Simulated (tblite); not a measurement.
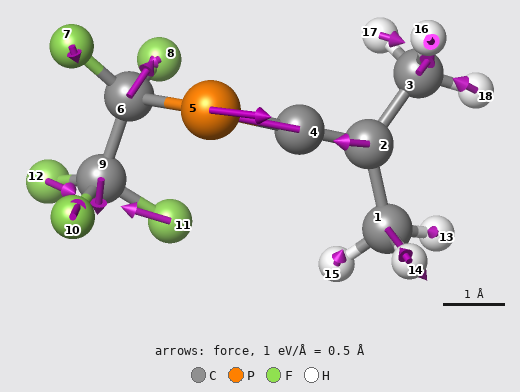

Starting geometry of C₆H₆F₅P with the computed forces as purple arrows. Style: ball-and-stick. Shown face on.

Computed with tblite, GFN2-xTB geometry optimisation, gas phase. 

**Is this structure relaxed? If not, where do the atoms go?**

It isn't relaxed: the largest force vector, on C4, is 2.62 eV/Å. The final displacements have little in common with the starting forces (cosine between the two patterns 0.22). Over 133 geometry steps the energy falls by 77.1 kJ/mol. The largest move after the best rigid fit is that of H17, 1.00 Å. Largest moves by element: H 1.00 Å, F 0.32 Å, P 0.29 Å, C 0.19 Å. Some distances before and after: C9–F11 1.398 → 1.338 Å, C9–F12 1.378 → 1.330 Å, C6–C9 1.493 → 1.535 Å, C4–P5 1.674 → 1.635 Å. Among the angles between lasting bonds that change: C4–P5–C6 110.6° → 96.0°, C1–C2–C3 127.2° → 116.5°, F7–C6–C9 115.5° → 108.3°. Among other motions, groups turn about C2–C3 by about 55°, C1–C2 by about 45°.

The GFN2-xTB geometry optimisation behind this (18 atoms in its input) took 2.1 s of wall time on one thread of Arm Neoverse N1, with a peak memory of 0.18 GiB. The host was shared with other jobs.
